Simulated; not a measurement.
# Calculations on SiNH$_{3}$Cl$_{2}$

## 1. Relaxation

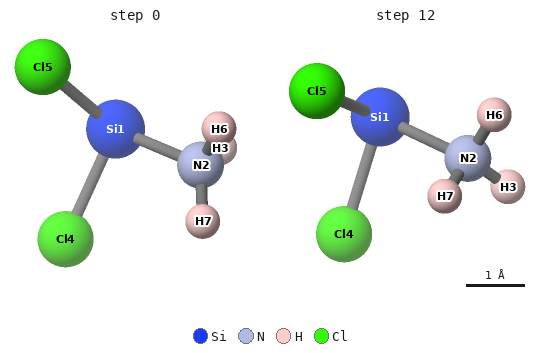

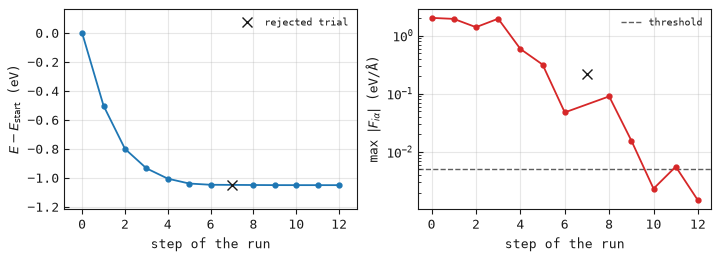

First and last geometry of a relaxation of SiNH3Cl2 (started from a transition state, displaced along its imaginary mode), with the history of the run. The picture is a ball-and-stick view, seen from a free direction.

All numbers below come from an electronic-structure code, RKS PBE0-D4/def2-TZVP.

Input
```yaml
crystal:
  periodic: [false, false, false]
  atoms:
    - {symbol: Si, position_ang: [-0.026675, 1.089711, 0.387580]}
    - {symbol: N, position_ang: [0.180807, -0.544381, -0.702088]}
    - {symbol: H, position_ang: [0.168542, 0.306344, -1.270045]}
    - {symbol: Cl, position_ang: [-2.020944, 0.706138, 0.935197]}
    - {symbol: Cl, position_ang: [1.140066, 0.748049, 2.074550]}
    - {symbol: H, position_ang: [1.100499, -1.007269, -0.707390]}
    - {symbol: H, position_ang: [-0.542295, -1.298591, -0.717703]}
basis:
  gaussian: {orbitals: def2-TZVP}
hamiltonian: {xc: pbe0, dispersion: d4}
relax: {f_tol: 0.005, max_steps: 200}
```

What do the curves and the structures tell?

It converged. The largest move after the best rigid fit is that of H3, 0.78 Å. By element the largest moves are H 0.78 Å, Cl 0.59 Å, Si 0.26 Å, N 0.18 Å. Near-neighbour distances that change, for instance: Si1–H3 1.844 → 2.584 Å, Si1–Cl5 2.079 → 2.144 Å, Si1–N2 1.975 → 2.039 Å, Si1–Cl4 2.103 → 2.144 Å. Bond angles that change, for instance: Si1–N2–H3 67.5° → 111.0°, H3–N2–H7 125.7° → 108.7°, N2–Si1–Cl5 104.6° → 88.5°. Among other motions, groups turn about Si1–N2 by about 40°. The energy falls by 1.050 eV in 11 accepted moves (12 points after the start). Largest force component: 2 eV/Å at the start, 0.0015 eV/Å at the end. The line search rejected the trial step at point 7 of the run, counted from 0.

## 2. Relaxation

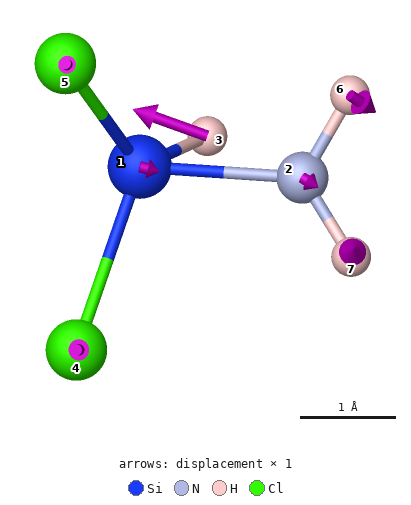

This is a relaxation of SiNH3Cl2 (started from a transition state, displaced along its imaginary mode). The starting structure is drawn; purple arrows show the displacements, at their true length. The two geometries are superimposed by the best rigid fit.

A ball-and-stick model, seen at a tilt.

Theory: RKS PBE0-D4/def2-TZVP. Settings: force threshold 0.005 eV/Å; at most 200 steps.

Which element moves most?

Hydrogen: up to 0.84 Å, against 0.25 Å for chlorine.

What happened in the run?

The atom that moves furthest after the best rigid fit is H3 (0.84 Å). By element the largest moves are H 0.84 Å, Cl 0.25 Å, Si 0.22 Å, N 0.21 Å. Among the contacts that change: Si1–H3 1.516 → 1.472 Å, Si1–Cl5 2.092 → 2.056 Å, Si1–N2 1.722 → 1.692 Å, Si1–Cl4 2.061 → 2.041 Å. Among the angles between lasting bonds that change: N2–Si1–H3 67.3° → 110.2°, H3–Si1–Cl5 136.4° → 106.3°, H3–Si1–Cl4 118.0° → 110.9°. After 13 accepted moves (15 points after the start) the energy has fallen by 2.118 eV. The largest force component goes from 2.7 to 0.0036 eV/Å. The line search rejected the trial steps at points 11, 14 of the run, counted from 0.

## 3. Reaction

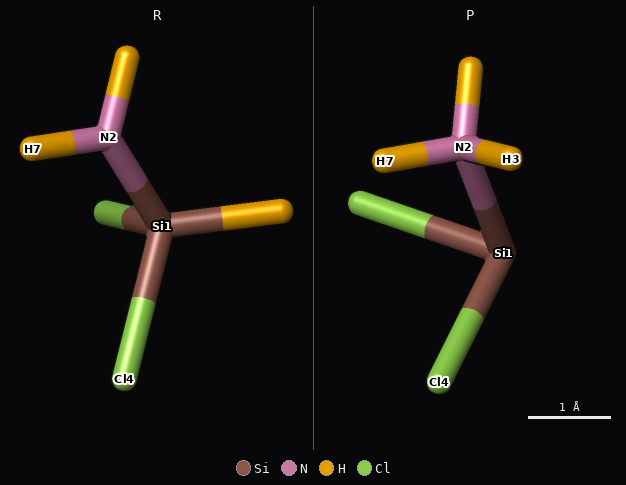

Reactant (R) and product (P) of one elementary step of SiNH$_{3}$Cl$_{2}$. The picture is a stick view, seen from a free direction.

Stationary points at PBE0-D4/def2-TZVP, single-point energies with CCSD(T)/CBS (def2-TZVPP where no basis is named). The energies are electronic, without zero-point or thermal terms, and both ends are the minima reached downhill from the saddle, with any fragments still in contact. CCSD(T)/CBS stands for a frozen-core estimate: MP2 correlation extrapolated from def2-TZVPP and def2-QZVPP, CCSD(T) minus MP2 from the smaller set.

R:
```xyz
7

Si   -0.0554    0.5821    0.1334
N     0.0804   -0.9445   -0.5829
H     0.3681    1.6264   -0.8139
Cl   -2.0080    0.8349    0.6705
Cl    1.0735    0.8506    1.8303
H     0.9318   -1.2084   -1.0531
H    -0.3904   -1.7410   -0.1842
```

P:
```xyz
7

Si    0.1175    1.2974    0.4794
N     0.2251   -0.3705   -0.6881
H    -0.2672   -0.2333   -1.5662
Cl   -1.9759    0.9135    0.7390
Cl    0.9243    0.1485    2.0998
H     1.1912   -0.6189   -0.8809
H    -0.2149   -1.1366   -0.1829
```

What is the transition state like, and how high is the barrier?

From R over the saddle to P, a bond forms: N2–H3 (2.60 → 1.41 → 1.02 Å). A bond breaks: Si1–H3 (1.47 → 1.62 → 2.58 Å). Bonds that stay but change much: Si1–N2 (1.69 → 1.85 → 2.04 Å). The saddle has one imaginary mode, 1549i cm⁻¹. With CCSD(T)/CBS the barrier is 73.5 kcal/mol from R and 45.6 kcal/mol from P, and P lies 28.0 kcal/mol above R.

Saddle geometry:

```xyz
7

Si   -0.0309    0.9267    0.3185
N     0.1655   -0.6504   -0.6201
H     0.1920    0.6050   -1.2544
Cl   -2.0052    0.7357    0.9197
Cl    1.1302    0.7850    2.0332
H     1.0997   -1.0334   -0.7119
H    -0.5512   -1.3686   -0.6849
```

The saddle point in the same view, with dashed sticks for the bonds that form or break:

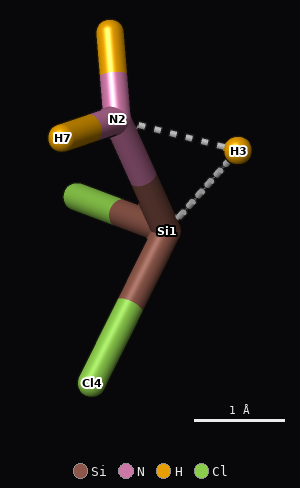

Wall times with 7 atoms in the input, where recorded: PBE0-D4/def2-TZVP (2 runs), 29 to 35 s each; PBE0-D4/def2-TZVP vibrational analysis (3 runs), 56 to 63 s each. They ran on 4 threads (processor not recorded). The times give a sense of scale, and aren't a controlled comparison. The program was a development build.
